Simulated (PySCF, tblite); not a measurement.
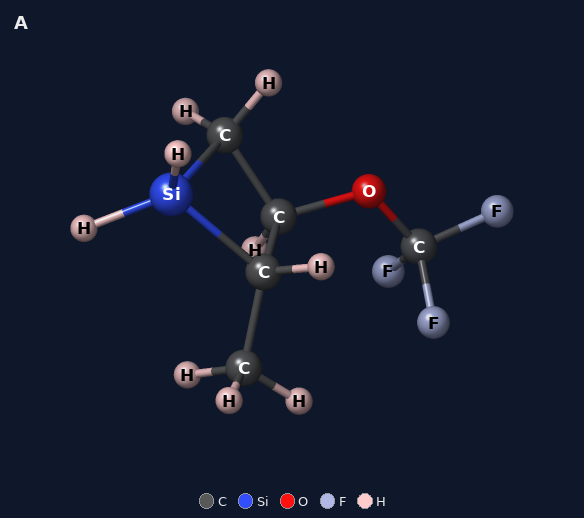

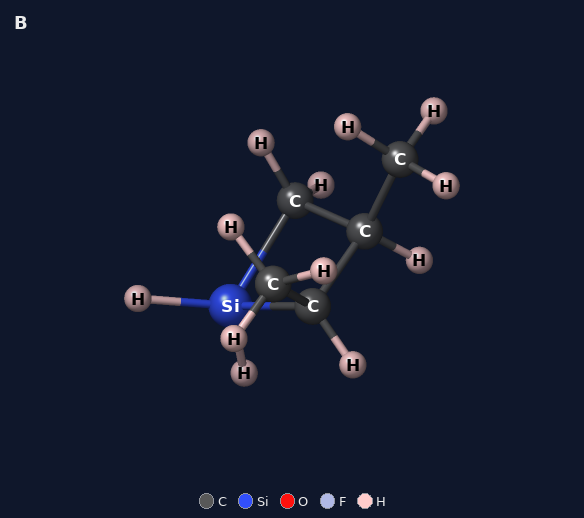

Two related species, optimised with GFN2-xTB; properties computed with PySCF 2.14.0. Both: charge 0, singlet.

Identify both.

A is C5H9F3OSi (C[C@@H]1[SiH2]C[C@H]1OC(F)(F)F), B is C5H12Si (C[C@@H]1C[SiH2][C@@H]1C).

Compare them. With PBE0/pcSseg-1: dipole moment (D), HOMO–LUMO gap (eV), HOMO energy (Kohn–Sham orbital) (eV), shielding of Si (ppm), Hirshfeld charge of Si (e), IAO charge of Si (e). With GFN2-xTB: mean Si–C length (Å), mean Si–H length (Å).

| quantity | A | B |
| --- | --- | --- |
| dipole moment (D) | 3.13 | 0.28 |
| HOMO–LUMO gap (eV) | 8.11 | 8.02 |
| HOMO energy (Kohn–Sham orbital) (eV) | −8.10 | −7.49 |
| shielding of Si (ppm) | 400.0 | 387.7 |
| Hirshfeld charge of Si (e) | 0.36 | 0.34 |
| IAO charge of Si (e) | 0.72 | 0.72 |
| mean Si–C length (Å) | 1.917 | 1.914 |
| mean Si–H length (Å) | 1.460 | 1.462 |

Each is one conformer, and GFN2-xTB frequency runs at these geometries show minima.

The geometry is semi-empirical. Around Si such bond lengths and angles can be off by a tenth of an ångström or more and by several degrees, and values that hang on the shape move with them.

Wall times with 18 to 19 atoms in the input: PBE0/pcSseg-1 NMR shielding in PySCF (2 runs), 76 s to 3.3 min each. They ran on one thread of Intel Xeon at 2.5 GHz. The times give a sense of scale. The hosts were shared, so the times are rough.
